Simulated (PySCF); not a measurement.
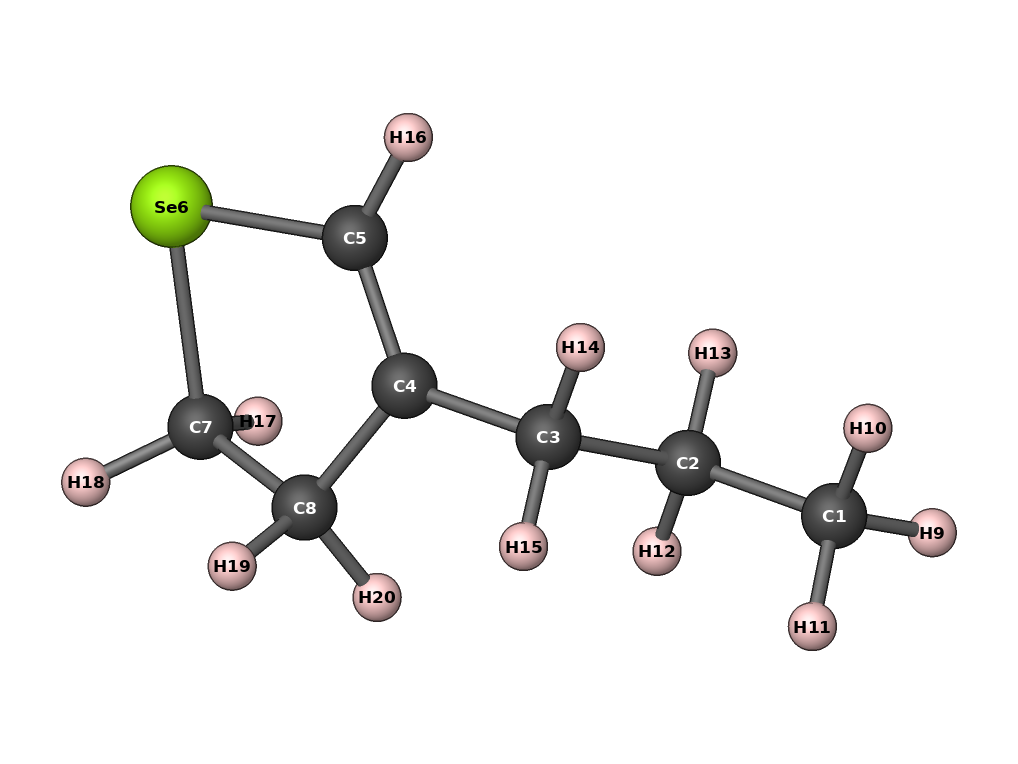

The questions are on isotropic NMR shieldings of the H atoms. The computed structure is the end point of a GFN2-xTB optimisation. No frequency run is at hand to confirm it as a minimum. Properties computed with GIAO PBE0/pcSseg-1 NMR shielding, non-relativistic, gas phase (PySCF 2.14.0).

List the isotropic NMR shieldings of the H atoms.

| atom | σ (ppm) |
| --- | --- |
| H9 | 30.41 |
| H10 | 30.74 |
| H11 | 30.83 |
| H12 | 30.08 |
| H13 | 30.44 |
| H14 | 29.44 |
| H15 | 29.86 |
| H16 | 25.77 |
| H17 | 28.27 |
| H18 | 28.67 |
| H19 | 28.85 |
| H20 | 28.93 |

The geometry is semi-empirical. Around Se such bond lengths and angles can be off by a tenth of an ångström or more and by several degrees, and values that hang on the shape move with them.

Cost: the PBE0/pcSseg-1 NMR shielding run behind this (20 atoms in its input) took 32 s of wall time on one thread (processor not recorded).
